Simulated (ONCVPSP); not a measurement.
# Pseudopotential generation for cobalt: ONCV, LDA (Perdew-Wang 92)

Task: generate the file, and judge it by its errors in other configurations, its logarithmic derivatives, its ghosts and its cutoff.

The numbers are computed with ONCVPSP 4.0.1.1 (patched build) (LDA (Perdew-Wang 92), scalar-relativistic, spin-unpolarised reference atom).

### 1 Settings

The settings as typed:

```json
{
  "element": "cobalt (Co, Z = 27)",
  "type": "optimised norm-conserving Vanderbilt (ONCV)",
  "frozen core": "[Ar]",
  "valence charge": "9",
  "reference configuration": "3d7 4s1 4p1",
  "partial waves": "4s: rc 2.40 bohr, ncon 4, nbas 9, qcut 2.8 1/bohr, 1 projector; 4p: rc 3.25 bohr, ncon 3, nbas 7, qcut 2.4 1/bohr, 2 projectors, debl 1.7 Ha; 3d: rc 0.85 bohr, ncon 4, nbas 8, qcut 10.5 1/bohr, 2 projectors, debl 3.6 Ha",
  "local potential": "polynomial inside 0.80 bohr (lpopt 1, dvloc0 -1 Ha)",
  "core correction": "not asked for"
}
```

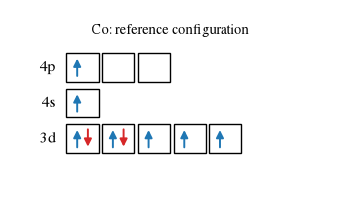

The outer shells as boxes. The arrows follow Hund's rule for the drawing; the calculation itself is spin-unpolarised.

### 2 The generation run

Input file Co.dat:

```
# ATOM AND REFERENCE CONFIGURATION
# atsym  z   nc   nv     iexc    psfile
  Co 27.00    5    3  -001012      upf
#
#   n    l    f
    1    0    2.00
    2    0    2.00
    2    1    6.00
    3    0    2.00
    3    1    6.00
    3    2    7.00
    4    0    1.00
    4    1    1.00
#
# PSEUDOPOTENTIAL AND OPTIMIZATION
# lmax
    2
#
#   l,   rc,      ep,       ncon, nbas, qcut
    0    2.40    0.00    4    9    2.80
    1    3.25    0.00    3    7    2.40
    2    0.85    0.00    4    8   10.50
#
# LOCAL POTENTIAL
# lloc, lpopt,  rc(5),   dvloc0
    4    1    0.80   -1.00
#
# VANDERBILT-KLEINMAN-BYLANDER PROJECTORs
# l, nproj, debl
    0    1    2.30
    1    2    1.70
    2    2    3.60
#
# MODEL CORE CHARGE
# icmod, fcfact, rcfact
    0    0.00    0.00
#
# LOG DERIVATIVE ANALYSIS
# epsh1, epsh2, depsh
   -2.00    5.00    0.02
#
# OUTPUT GRID
# rlmax, drl
    6.00    0.01
#
# TEST CONFIGURATIONS
# ncnf
    4
# nvcnf
#   n    l    f
    3
    3    2    7.00
    4    0    2.00
    4    1    0.00
#
    3
    3    2    7.00
    4    0    1.00
    4    1    0.00
#
    3
    3    2    7.00
    4    0    0.00
    4    1    0.00
#
    3
    3    2    7.00
    4    0    0.00
    4    1    2.00
#
```

The run is started by

```bash
$ oncvpsp.x < Co.dat > Co.out
```

What the program wrote to Co.out (without the consistency checks and plot data):

```text
ONCVPSP  (Optimized Norm-Conservinng Vanderbilt PSeudopotential)
scalar-relativistic version 4.0.1.1, modified

#   n    l    f        energy (Ha)
    1    0    2.00    -2.7850757E+02
    2    0    2.00    -3.3031670E+01
    2    1    6.00    -2.8341165E+01
    3    0    2.00    -3.8115141E+00
    3    1    6.00    -2.4755198E+00
    3    2    7.00    -3.7677260E-01
    4    0    1.00    -2.5110689E-01
    4    1    1.00    -8.2914312E-02

Reference configufation results
  iterations    33
  all-electron total energy (Ha)   -1.39061493D+03

Begin loop to  construct optimized pseudo wave functions
and semi-local pseudopoentials for all angular momenta

Calculating optimized projector #   1

 for l=   0

    Fraction of norm inside rc  0.410518
    Optimizing pswf for qcut=   2.81 a_B^-1,  ecut=   3.94 Ha
    Residual kinetic energy error=  1.14D-03 Ha

    Energy error per electron        Cutoff
         Ha          eV             Ha
         0.01000     0.27211        2.30
         0.00100     0.02721        4.19
         0.00010     0.00272       31.67
         0.00001     0.00027       41.76

   Wellstate for l =  1  n =  7
     eigenvalue =   1.6171
     asymptotic potential =   2.1171
     half-point radius =  6.6086

Calculating optimized projector #   1

 for l=   1

    Fraction of norm inside rc  0.385647
    Optimizing pswf for qcut=   2.40 a_B^-1,  ecut=   2.89 Ha
    Residual kinetic energy error=  1.02D-05 Ha

    Energy error per electron        Cutoff
         Ha          eV             Ha
         0.01000     0.27211        0.83
         0.00100     0.02721        1.38
         0.00010     0.00272        1.90
         0.00001     0.00027        3.10

Calculating optimized projector #   2

 for l=   1

    Fraction of norm inside rc  0.191543
    Optimizing pswf for qcut=   2.40 a_B^-1,  ecut=   2.89 Ha
    Residual kinetic energy error=  5.53D-03 Ha

    Energy error per electron        Cutoff
         Ha          eV             Ha
         0.01000     0.27211        2.88
         0.00100     0.02721        5.60
         0.00010     0.00272       19.58
         0.00001     0.00027       32.69

   Wellstate for l =  2  n =  5
     eigenvalue =   3.2232
     asymptotic potential =   3.7232
     half-point radius =  2.6361

Calculating optimized projector #   1

 for l=   2

    Fraction of norm inside rc  0.453117
    Optimizing pswf for qcut=  10.51 a_B^-1,  ecut=  55.21 Ha
    Residual kinetic energy error=  6.52D-02 Ha

    Energy error per electron        Cutoff
         Ha          eV             Ha
         0.01000     0.27211      180.88
         0.00100     0.02721      317.90
         0.00010     0.00272      408.00
         0.00001     0.00027      566.92

Calculating optimized projector #   2

 for l=   2

    Fraction of norm inside rc  0.059594
    Optimizing pswf for qcut=  10.51 a_B^-1,  ecut=  55.21 Ha
    Residual kinetic energy error=  3.11D-02 Ha

    Energy error per electron        Cutoff
         Ha          eV             Ha
         0.01000     0.27211       64.45
         0.00100     0.02721      126.01
         0.00010     0.00272      319.61
         0.00001     0.00027      446.75

Construct Vanderbilt / Kleinmman-Bylander projectors

B matrix Hermiticity error, ll=   1
   1   2    2.6949E-05

  Orthonormal projector coefficients  4.5765E+00  2.9809E-01

B matrix Hermiticity error, ll=   2
   1   2   -4.1073E-04

  Orthonormal projector coefficients -3.2254E+01 -1.0693E+01

Pseudoatom total energy  -28.495481

Diagnostic tests using Vanderbilt-Kleinman-Bylander pseudopotentials
  1 or more projectors used as specified by nproj input data

   l    rcore       rmatch      e in        delta e   norm test  slope test

   0   2.4012219   2.4741282  -0.2511069  -0.0000007   0.9999997   1.0000098

   1   3.2578367   3.3567517  -0.0829143   0.0000054   1.0000221   1.0003903
   1   3.2578367   3.3567517   1.6170857   0.0001430   1.0000567   1.0000567

   2   0.8530640   0.8789649  -0.3767726   0.0000269   1.0001311   1.0001127
   2   0.8530640   0.8789649   3.2232274  -0.0000187   1.0004642   1.0004642

 Testing for bound ghosts
   n   l    E NL Schr. Eq   E Basis Diag.   E Cutoff

       0                       -5.944776     45.25  WARNING - GHOST(-)
   1   0       -0.251108       -0.248806     45.25

   2   1       -0.082909       -0.080444     20.82

   3   2       -0.376746       -0.321765    472.32

 Testing for highly-localized positive-energy ghosts
       l    <radius>/rc     E Basis Diag.   E Cutoff

       1        0.252032        1.026336     20.82  WARNING - GHOST(+)

Test configuration 0

   n   l     f        eae           eps        diff
   1   0  2.0000 -278.50756606
   2   0  2.0000  -33.03167033
   2   1  6.0000  -28.34116530
   3   0  2.0000   -3.81151406
   3   1  6.0000   -2.47551982
   3   2  7.0000   -0.37677260   -0.37674565    2.69D-05
   4   0  1.0000   -0.25110689   -0.25110760   -7.07D-07
   4   1  1.0000   -0.08291431   -0.08290895    5.37D-06

    Total energies and differences
      AE_ref= -1.39061493D+03  AE_tst= -1.39061493D+03  dif=  0.00D+00
      PS_ref= -2.84954815D+01  PS_tst= -2.84954815D+01  dif= -6.75D-14
      PSP excitation error=  6.75D-14

Test configuration 1

   n   l     f        eae           eps        diff
   1   0  2.0000 -278.43961764
   2   0  2.0000  -32.96719592
   2   1  6.0000  -28.27650171
   3   0  2.0000   -3.74375572
   3   1  6.0000   -2.40765133
   3   2  7.0000   -0.31094340   -0.31184752   -9.04D-04
   4   0  2.0000   -0.20850416   -0.20874756   -2.43D-04

    Total energies and differences
      AE_ref= -1.39061493D+03  AE_tst= -1.39077762D+03  dif= -1.63D-01
      PS_ref= -2.84954815D+01  PS_tst= -2.86583468D+01  dif= -1.63D-01
      PSP excitation error=  1.72D-04

Test configuration 2

   n   l     f        eae           eps        diff
   1   0  2.0000 -278.76873356
   2   0  2.0000  -33.28926021
   2   1  6.0000  -28.59917884
   3   0  2.0000   -4.07085381
   3   1  6.0000   -2.73511712
   3   2  7.0000   -0.63530746   -0.63441368    8.94D-04
   4   0  1.0000   -0.48042691   -0.48074421   -3.17D-04

    Total energies and differences
      AE_ref= -1.39061493D+03  AE_tst= -1.39043626D+03  dif=  1.79D-01
      PS_ref= -2.84954815D+01  PS_tst= -2.83166788D+01  dif=  1.79D-01
      PSP excitation error= -1.39D-04

Test configuration 3

   n   l     f        eae           eps        diff
   1   0  2.0000 -279.15070235
   2   0  2.0000  -33.66025973
   2   1  6.0000  -28.97112778
   3   0  2.0000   -4.44798890
   3   1  6.0000   -3.11245936
   3   2  7.0000   -1.00676468   -1.00364535    3.12D-03

    Total energies and differences
      AE_ref= -1.39061493D+03  AE_tst= -1.38980865D+03  dif=  8.06D-01
      PS_ref= -2.84954815D+01  PS_tst= -2.76885807D+01  dif=  8.07D-01
      PSP excitation error= -6.25D-04

Test configuration 4

   n   l     f        eae           eps        diff
   1   0  2.0000 -278.56573084
   2   0  2.0000  -33.08665454
   2   1  6.0000  -28.39627500
   3   0  2.0000   -3.86967264
   3   1  6.0000   -2.53371193
   3   2  7.0000   -0.43278568   -0.43188438    9.01D-04
   4   1  2.0000   -0.10686042   -0.10679024    7.02D-05

    Total energies and differences
      AE_ref= -1.39061493D+03  AE_tst= -1.39044164D+03  dif=  1.73D-01
      PS_ref= -2.84954815D+01  PS_tst= -2.83223542D+01  dif=  1.73D-01
      PSP excitation error=  1.57D-04
```

Wall time 5.4 s (1 thread of Neoverse-N1, shared host).

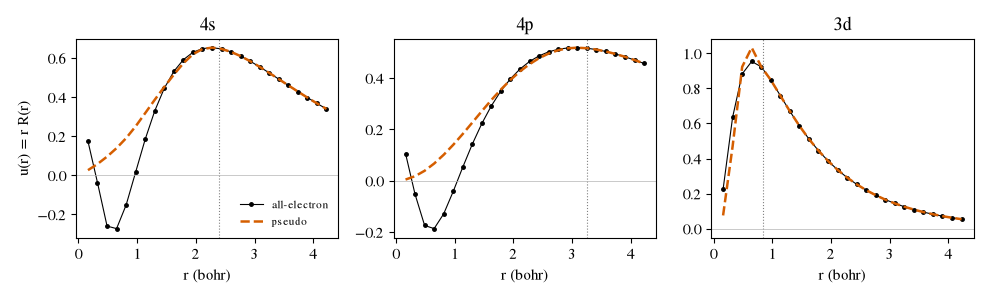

All-electron and pseudo partial waves (4s, 4p, 3d), with the matching radii dotted. The curves join 26 sampled radii, too few to resolve the innermost nodes.

### 3 The configuration tests of the same run

The tests as a table, with energies relative to 3d7 4s1 4p1.

| valence configuration | charge | ΔE all-electron (eV) | error AE − PS (meV) |
| --- | --- | --- | --- |
| 3d7 4s2 4p0 | 0 | -4.427 | +4.7 |
| 3d7 4s1 4p0 | +1 | 4.862 | -3.8 |
| 3d7 4s0 4p0 | +2 | 21.940 | -17 |
| 3d7 4s0 4p2 | 0 | 4.715 | +4.3 |

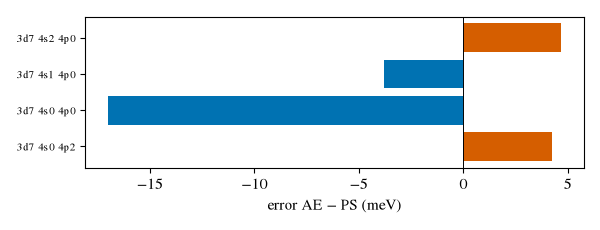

Error of the potential in each test configuration.

### 4 Does it scatter like the atom?

Taken from the files of the generation run. The phase is arctan(r·R′/R) of the radial function R, unwrapped, with energies in Ha. A pole is an energy at which the radial function vanishes at the test radius. The pseudo phase is shifted by a multiple of π to meet the all-electron one at the reference energy. Levels narrower than the energy grid can be missing from the poles. The last column is the largest difference on the grid between −0.5 and +0.5 Ha.

| channel | radius (bohr) | reference (Ha) | poles AE | poles PS | window around the reference with phases within 0.05 rad (Ha) | largest difference near zero (rad) |
| --- | --- | --- | --- | --- | --- | --- |
| s | 2.43 | -0.25 | 0.83 | 0.72, 2.98 | below 1.0 | 0.011 |
| p | 3.30 | -0.08 | 0.41, 2.69 | 0.40, 1.03, 2.68 | below 0.9 | 0.003 |
| d | 0.86 | -0.38 | 3.91 | 3.91 | the whole range | 0.000 |

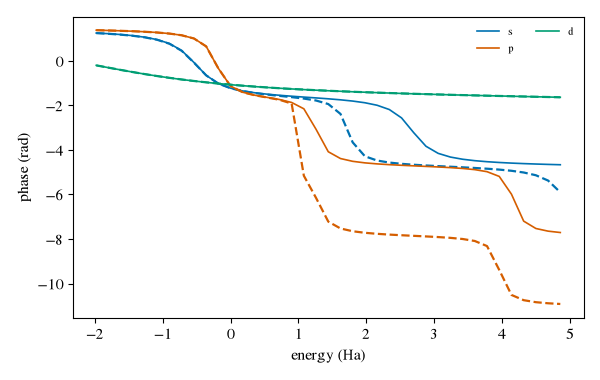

Phases by channel: all-electron solid, pseudo dashed.

### 5 Plane-wave cutoff and ghosts

Read off the output, the cutoffs (Ha) at which the residual kinetic energy of the hardest occupied pseudo-wave falls to 1 and 0.1 mHa per electron: 318 Ha and 408 Ha.

The program's own ghost test: GHOST(-) flagged for s at -161.8 eV; GHOST(+) flagged for p at 27.9 eV.

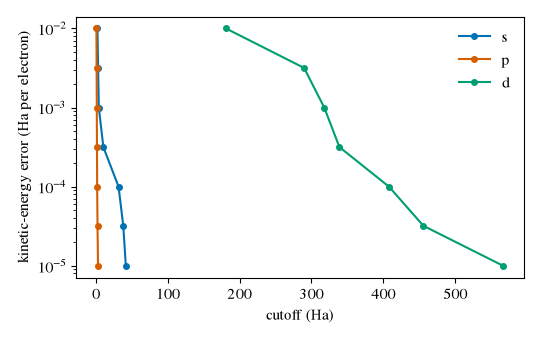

Convergence profile of the first projector's wave in each channel.

### 6 Summary of results

```
                                                quantity                     value
  cutoffs for 1 and 0.1 mHa per electron, occupied waves         318 Ha and 408 Ha
                                            bound ghosts           s at -161.77 eV
                                          GHOST(+) flags                p at 28 eV
                            largest test error (AE − PS)  -17 meV, for 3d7 4s0 4p0
largest phase difference near zero energy, channels read                 0.011 rad
```

**Reading.** It has a bound ghost (s), a state that the atom doesn't have, and that rules the file out. By total energies transferability is good: the largest error is 17 meV on 21.9 eV, for 3d7 4s0 4p0. Atomic tests can pass in spite of a ghost, since they solve only for the levels asked. The potential is very hard: the looser tolerance needs 318 Ha. At the looser tolerance the 3d wave is the slowest; 4s needs 4 Ha. Near zero energy the phases of the channels with partial waves agree within 0.011 rad. The program also flags highly localised states, GHOST(+) (p). These are tests on the free atom; a crystal test is still owed.
